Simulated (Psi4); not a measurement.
## SiH3 (charge +1): excited-state calculation (part 2 of 2)

The same run, continued: SiH3, charge +1, SMILES [SiH3+]; EOM-CC3/def2-SVPD, RHF (Psi4 1.11). The geometry comes from this level: PBE0-D4/def2-TZVP.

Geometry of the input (Å):
```
Si -0.0000  -0.0000  0.0000
H  0.6869  0.6754  1.1130
H  -0.1184  -1.4672  -0.0099
H  -0.5685  0.7917  -1.1031
```

**Log, continued**
```
MP2 correlation energy -0.0864674301201081
                Solving CC Amplitude Equations
                ------------------------------
  Iter             Energy              RMS        T1Diag      D1Diag    New D1Diag    D2Diag
  ----     ---------------------    ---------   ----------  ----------  ----------   --------
     0        -0.086467430120108    0.000e+00    0.000000    0.000000    0.000000    0.109437
     1        -0.105429673642983    4.911e-02    0.004473    0.007450    0.007450    0.136345
     2        -0.112807883658218    1.720e-02    0.007726    0.013019    0.013019    0.149072
     3        -0.112962551867879    3.387e-03    0.008700    0.014843    0.014843    0.150342
     4        -0.112991898259917    8.910e-04    0.008915    0.015266    0.015266    0.150554
     5        -0.112991839201070    2.899e-04    0.008971    0.015395    0.015395    0.150552
     6        -0.112991362308988    6.676e-05    0.008975    0.015415    0.015415    0.150548
     7        -0.112992265534561    1.494e-05    0.008974    0.015417    0.015417    0.150550
     8        -0.112992067939750    4.429e-06    0.008974    0.015418    0.015418    0.150550
     9        -0.112991998755021    1.131e-06    0.008973    0.015418    0.015418    0.150550
    10        -0.112991999291439    3.197e-07    0.008973    0.015418    0.015418    0.150550
    11        -0.112992005470450    6.116e-08    0.008973    0.015418    0.015418    0.150550

    Iterations converged.

    Largest TIA Amplitudes:
              0   1         0.0113991842
              2   3        -0.0071823634
              1   4         0.0071813839
              0   2         0.0070717461
              2  30         0.0061349178
              1  29        -0.0061348207
              0  17         0.0044740313
              2  26         0.0037068174
              1  25        -0.0037066871
              0  27        -0.0036133213

    Largest TIjAb Amplitudes:
      0   0   0   0        -0.0486996215
      2   2   3   3        -0.0268498659
      1   1   4   4        -0.0268342042
      1   1   1   1        -0.0233129718
      2   2   1   1        -0.0233048881
      2   2   4   4        -0.0219410285
      1   1   3   3        -0.0219298910
      0   1   0   5        -0.0208504803
      1   0   5   0        -0.0208504803
      0   2   0   6         0.0208503045

    SCF energy       (wfn)                    = -290.258063735850669
    Reference energy (file100)                = -290.258063735850897

    Opposite-spin MP2 correlation energy      =   -0.080171696973176
    Same-spin MP2 correlation energy          =   -0.006295733146932
    Singles MP2 correlation energy            =   -0.000000000000000
    MP2 correlation energy                    =   -0.086467430120108
      * MP2 total energy                      = -290.344531165970977
    CC3 correlation energy                    =   -0.112992005470450
      * CC3 total energy                      = -290.371055741321356

			**************************
			*                        *
			*         CCHBAR         *
			*                        *
			**************************

Dots of (HeT1)c in names "CC3 Wxxx" in CC3_HET1
<WAmEf (Am,Ef) | WAmEf (Am,Ef)> =    1.2998108198
<WMnIe (Mn,Ie) | WMnIe (Mn,Ie)> =    0.1059962797
<WMnIj (Mn,Ij) | WMnIj (Mn,Ij)> =    1.5072062160
<WMbIj (Ij,Mb) | WMbIj (Ij,Mb)> =    0.1076802209
<WMbIj (Mb,Ij) | WMbIj (Mb,Ij)> =    0.1076802209
<WMbEj (ME,jb) | WMbEj (ME,jb)> =    0.2218078337
<WMbeJ (Me,Jb) | WMbeJ (Me,Jb)> =   12.4636453326
<WAbEi (Ie,bA) | WAbEi (Ie,bA)> =    1.3156140778

	**********************************************************
	*  CCEOM: An Equation of Motion Coupled Cluster Program  *
	**********************************************************

	Nuclear Rep. energy (wfn)     =   15.721450087033409
	SCF energy          (wfn)     = -290.258063735850669
	Reference energy    (file100) = -290.258063735850897
	CC3 energy          (file100) =   -0.112992005470450

	Input parameters:
	-----------------
	Reference wfn   =     RHF
	Reference EOM wfn=     RHF
	Memory (Mbytes) =  1600.0
	ABCD            =     NEW
	Cache Level     =    2
	Cache Type      =     LRU
	T3 Ws incore  =      No
	Num. of threads =     1
	Local CC        =     No

	CCEOM parameters:
	-----------------
	States sought per irrep     = A 1,
	Max. number of iterations   =    80
	Vectors stored per root     =    12
	Print HbarSS iterations?    =     0
	Excitation range for HBarSS =     2
	Eigenvalue tolerance        = 1.0e-06
	Eigenvalue toleranceSS      = 1.0e-06
	Residual vector tolerance   = 1.0e-06
	Residual vector toleranceSS = 1.0e-06
	Complex tolerance           = 1.0e-12
	Root for properties         =     1
	Sym of state for properties =      A
	Guess vectors taken from    = SINGLES
	Restart EOM CC3             = NO
	Collapse with last vector   = YES

Fae   dot Fae   total   38.4920023163
Fmi   dot Fmi   total    2.3628204114
Fme   dot Fme   total    0.0000027649
WMBIJ dot WMBIJ total    0.0000000000
Wmbij dot Wmbij total    0.0000000000
WMbIj dot WMbIj total    0.0969768413
WmBiJ dot WmBiJ total    0.0000000000
Symmetry of ground state: A
Symmetry of excited state: A
Symmetry of right eigenvector: A
Seeking states with multiplicity of 1
Obtaining initial guess from singles-singles block of Hbar...Done.

Iter=1    L=1     Root    EOM Energy     Delta E   Res. Norm    Conv?
                     1   0.2880446402   2.88e-01    2.82e-01      N
Iter=2    L=2     Root    EOM Energy     Delta E   Res. Norm    Conv?
                     1   0.2192332765  -6.88e-02    7.03e-02      N
Iter=3    L=3     Root    EOM Energy     Delta E   Res. Norm    Conv?
                     1   0.2150737075  -4.16e-03    1.95e-02      N
Iter=4    L=4     Root    EOM Energy     Delta E   Res. Norm    Conv?
                     1   0.2148167468  -2.57e-04    5.39e-03      N
Iter=5    L=5     Root    EOM Energy     Delta E   Res. Norm    Conv?
                     1   0.2147970375  -1.97e-05    1.64e-03      N
Iter=6    L=6     Root    EOM Energy     Delta E   Res. Norm    Conv?
                     1   0.2147916906  -5.35e-06    5.02e-04      N
Iter=7    L=7     Root    EOM Energy     Delta E   Res. Norm    Conv?
                     1   0.2147903793  -1.31e-06    1.28e-04      N
Iter=8    L=8     Root    EOM Energy     Delta E   Res. Norm    Conv?
                     1   0.2147901252  -2.54e-07    3.29e-05      N
Iter=9    L=9     Root    EOM Energy     Delta E   Res. Norm    Conv?
                     1   0.2147901224  -2.74e-09    7.95e-06      N
Iter=10   L=10    Root    EOM Energy     Delta E   Res. Norm    Conv?
                     1   0.2147901299   7.48e-09    2.08e-06      N
Iter=11   L=11    Root    EOM Energy     Delta E   Res. Norm    Conv?
                     1   0.2147901336   3.69e-09    7.15e-07      Y
Completed EOM_CCSD
Collapsing to only 1 vector(s).
Copying root 1 to CC3_MISC file.
Setting initial CC3 eigenvalue to    0.2147901336
Iter=1    L=1     Root    EOM Energy     Delta E   Res. Norm    Conv?
                     1   0.2122601770  -2.53e-03    1.54e-02      N
Iter=2    L=2     Root    EOM Energy     Delta E   Res. Norm    Conv?
                     1   0.2120640899  -1.96e-04    3.59e-03      N
Iter=3    L=3     Root    EOM Energy     Delta E   Res. Norm    Conv?
                     1   0.2120241916  -3.99e-05    1.19e-03      N
Iter=4    L=4     Root    EOM Energy     Delta E   Res. Norm    Conv?
                     1   0.2120208989  -3.29e-06    3.66e-04      N
Iter=5    L=5     Root    EOM Energy     Delta E   Res. Norm    Conv?
                     1   0.2120210093   1.10e-07    1.04e-04      N
Iter=6    L=6     Root    EOM Energy     Delta E   Res. Norm    Conv?
                     1   0.2120210959   8.66e-08    3.09e-05      N
Iter=7    L=7     Root    EOM Energy     Delta E   Res. Norm    Conv?
                     1   0.2120211276   3.18e-08    7.92e-06      N
Iter=8    L=8     Root    EOM Energy     Delta E   Res. Norm    Conv?
                     1   0.2120211326   5.02e-09    2.34e-06      N
Iter=9    L=9     Root    EOM Energy     Delta E   Res. Norm    Conv?
                     1   0.2120211359   3.22e-09    8.05e-07      Y
Forcing one restart with sigma recomputation.
Collapsing to only 1 vector(s).
Change in CC3 energy from last iterated value    0.2120211359
Setting old CC3 eigenvalue to    0.2120211359
Iter=10   L=1     Root    EOM Energy     Delta E   Res. Norm    Conv?
                     1   0.2120248027   3.67e-06    1.70e-05      N
Iter=11   L=2     Root    EOM Energy     Delta E   Res. Norm    Conv?
                     1   0.2120247763  -2.64e-08    4.11e-06      N
Iter=12   L=3     Root    EOM Energy     Delta E   Res. Norm    Conv?
                     1   0.2120248010   2.47e-08    1.32e-06      N
Iter=13   L=4     Root    EOM Energy     Delta E   Res. Norm    Conv?
                     1   0.2120248034   2.38e-09    4.62e-07      Y
Forcing restart to make sure new sigma vectors give same eigenvalue.
Collapsing to only 1 vector(s).
Change in CC3 energy from last iterated value    0.0000036675
Setting old CC3 eigenvalue to    0.2120248034
Iter=14   L=1     Root    EOM Energy     Delta E   Res. Norm    Conv?
                     1   0.2120247983  -5.03e-09    4.63e-07      Y
Collapsing to only 1 vector(s).
Change in CC3 energy from last iterated value   -0.0000000050

Procedure converged for 1 root(s).
Energy written to CC_INFO:Etot -290.1590309430
States per irrep written to CC_INFO.
EOM CC3 R0 for root 0 =   0.00000000000

Final Energetic Summary for Converged Roots of Irrep A
                     Excitation Energy              Total Energy
                (eV)     (cm^-1)     (au)             (au)
EOM State 1      5.769    46534.1   0.2120247983  -290.159030942973

Largest components of excited wave function #1:
 RIA (libdpd indices) : (cscf notation)
         2 >   0      :        8a >     9a :   -0.6722507414
         2 >  20      :        8a >    29a :   -0.0607733769
         2 >  14      :        8a >    23a :   -0.0568040217
         2 >   6      :        8a >    15a :   -0.0222928680
         1 >   5      :        7a >    14a :   -0.0222908161
 RIjAb (libdpd indices)     : (cscf notation)
        0   2 >   0   2     :     6a     8a >     9a    11a :    0.0510249378
        2   0 >   2   0     :     8a     6a >    11a     9a :    0.0510249378
        2   2 >   0   3     :     8a     8a >     9a    12a :   -0.0502764896
        2   2 >   3   0     :     8a     8a >    12a     9a :   -0.0502764896
        0   2 >   0   1     :     6a     8a >     9a    10a :    0.0491414427

	Putting into environment energy for root of R irrep 1 and root 1.
	Putting into environment CURRENT ENERGY:             -290.1590309430

	Total # of sigma evaluations: 25
```

**Standard output**
```
total energy -290.15903094 hartree = -7895.62939 eV
```

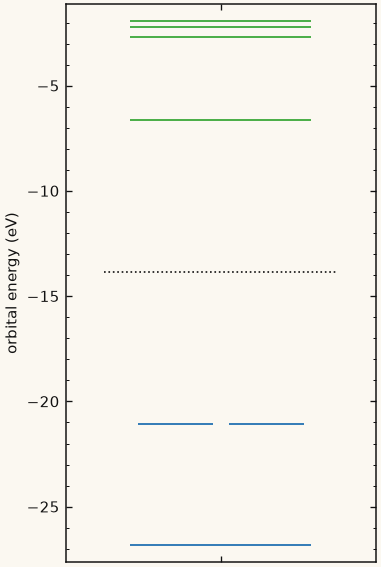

**Figure 1.** Orbital energies near the frontier (SCF reference); the dotted line parts filled from empty levels, and levels within 0.02 eV of each other stand side by side. Highest filled −21.08 eV, lowest empty −6.65 eV, 14.43 eV apart.

**Key numbers**

```tsv
quantity	value
outcome	converged
total energy	−290.371056 hartree
SCF energy	−290.258064 hartree
MP2 energy	−290.344531 hartree
basis functions	48
T1 diagnostic	0.009
HOMO of the SCF reference	−21.08 eV
LUMO of the SCF reference	−6.65 eV
wall time	9.3 s
peak memory	0.23 GiB
```

**Notes**

Settings noted for this run: df_basis_scf set to cc-pvqz-jkfit; diis_max_vecs set to 8.

Hardware: one thread of Intel Xeon Platinum 8375C (Ice Lake). The host was shared with other jobs.
